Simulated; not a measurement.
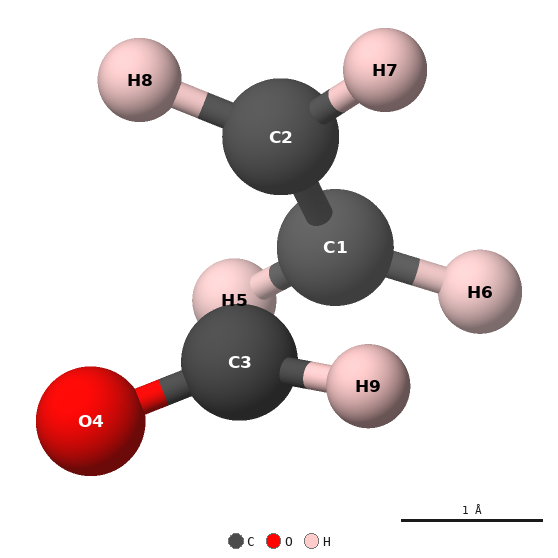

The atoms are numbered. State: charge +1, singlet. The computed structure is the end point of a PBE0-D4/def2-TZVP optimisation. No frequency run is at hand to confirm it as a minimum.

Give these bond angles: C2–C1–H5, C2–C1–H6, C1–C2–H7, C1–C2–H8, O4–C3–H9.

```tsv
angle	degrees
C2–C1–H5	121.2
C2–C1–H6	121.6
C1–C2–H7	120.1
C1–C2–H8	120.3
O4–C3–H9	136.4
```

The PBE0-D4/def2-TZVP run behind this (9 atoms in its input) took 46 s of wall time on 2 threads of Arm Neoverse V1. The host was shared with other jobs. The program was a development build.
